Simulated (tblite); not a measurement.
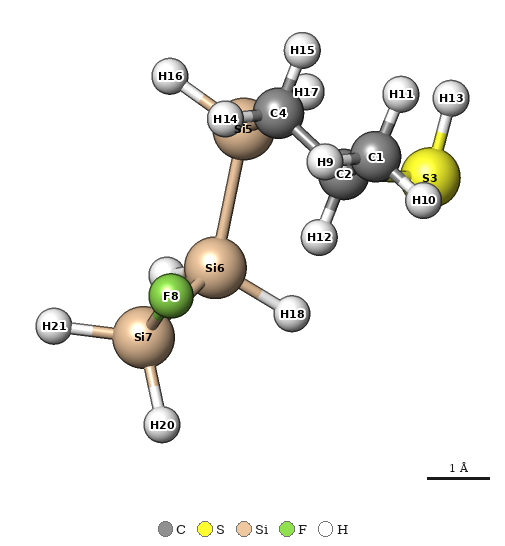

Figure 1. The structure (ball-and-stick view, seen at a tilt; atoms are numbered from 1 in the order of the input).

**Frequency calculation of C₃H₁₃FSSi₃**

- system: C₃H₁₃FSSi₃
- method: GFN2-xTB harmonic vibrations, gas phase (tblite 0.8.0)

It belongs to a series of runs on one base structure; here: H on C replaced by SH.

## Input
```
{"job": {"kind": "ir", "xc": "GFN2-xTB", "basis": "xTB"}, "charge": 0, "multiplicity": 1}
C     -2.330462     1.316935    -0.753410
C     -1.325995     0.268647    -0.302885
S     -2.137767    -1.374338    -0.174218
C     -0.640145     0.629779     1.001867
Si     0.523674    -0.736699     1.662916
Si     1.904608    -1.525504    -0.033231
Si     2.809810     0.068550    -1.445646
F      1.716768     1.265003    -1.547176
H     -1.817792     2.259447    -0.936029
H     -2.823910     1.007228    -1.672115
H     -3.087805     1.477066     0.013313
H     -0.582118     0.115671    -1.089158
H     -2.959765    -1.039605     0.819405
H     -0.075232     1.550191     0.840022
H     -1.401381     0.861914     1.750681
H      1.279284    -0.082499     2.745603
H     -0.296462    -1.758394     2.326897
H      1.208414    -2.534162    -0.849002
H      3.028234    -2.269934     0.561866
H      3.012432    -0.268693    -2.852088
H      3.986691     0.786341    -0.964435
```

The first line tells a small driver script what to run in tblite; the rest is the geometry in Å.

Launched with:
```bash
OMP_NUM_THREADS=1 python <driver script> task.json out
```

## Output
```
mode    cm-1     km/mol
  1       3.8      1.84
  2      29.1      2.16
  3      39.1      0.83
  4      63.5      0.10
  5      80.7      1.35
  6     121.0      3.01
  7     165.9      7.49
  8     199.1      8.43
  9     220.2      5.54
 10     240.2     31.09
 11     293.4     14.30
 12     332.3     28.36
 13     347.7     15.68
 14     371.9      6.30
 15     380.5     12.12
 16     405.2      8.48
 17     438.1     16.11
 18     489.0     16.96
 19     559.9      4.67
 20     568.2      5.04
 21     601.1     34.69
 22     611.7    779.77
 23     635.9     23.84
 24     662.2     49.37
 25     716.2    211.99
 26     756.4     72.05
 27     775.6    110.39
 28     778.6    253.67
 29     793.4    259.07
 30     817.3    224.84
 31     832.3     68.68
 32     841.3     57.06
 33     953.2      2.32
 34    1014.8     11.70
 35    1067.5     18.28
 36    1123.5      8.40
 37    1164.7     15.58
 38    1245.9      6.19
 39    1258.2     18.59
 40    1315.3      7.07
 41    1409.0      6.04
 42    1478.1      2.37
 43    1489.4      3.82
 44    1492.2      3.98
 45    2154.2    142.48
 46    2158.9    232.05
 47    2174.5    559.34
 48    2205.6    195.08
 49    2260.0    476.12
 50    2284.8    211.28
 51    2427.0    105.76
 52    2952.0     15.34
 53    2961.4     48.24
 54    2971.4     15.40
 55    3014.8     32.35
 56    3025.7     24.02
 57    3035.6     14.63
```

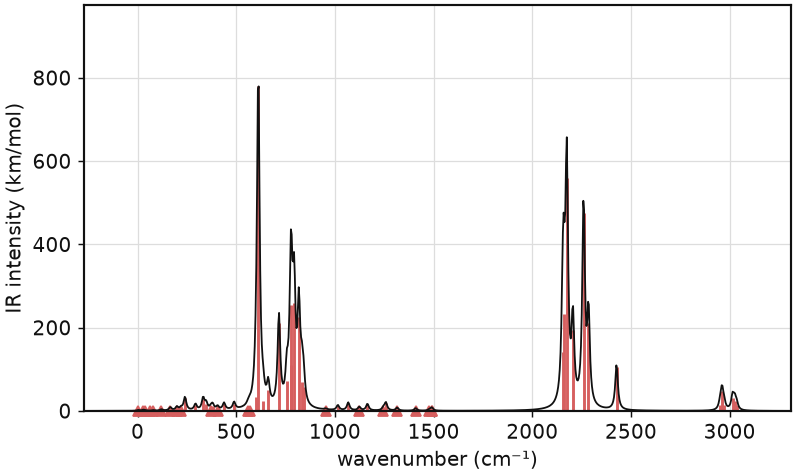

Figure 2. Harmonic infrared spectrum, unscaled: sticks (degenerate modes added up, dark ones marked on the axis) with a Lorentzian envelope of 16 cm⁻¹ full width, scaled to the tallest stick. 57 modes from 4 to 3036 cm⁻¹, none imaginary. The strongest line is at 612 cm⁻¹ (780 km/mol).

## Results in brief

```json
{"quantity": "outcome", "value": "converged"}
{"quantity": "total energy", "value": "−714.6771 eV"}
{"quantity": "zero-point energy", "value": "89.7890 kcal/mol"}
{"quantity": "hardware", "value": "1 CPU thread, shared host"}
{"quantity": "wall time", "value": "2.1 s"}
{"quantity": "peak memory", "value": "0.18 GiB"}
```

Hardware used: one thread of Arm Neoverse N1. The machine was shared with other jobs.
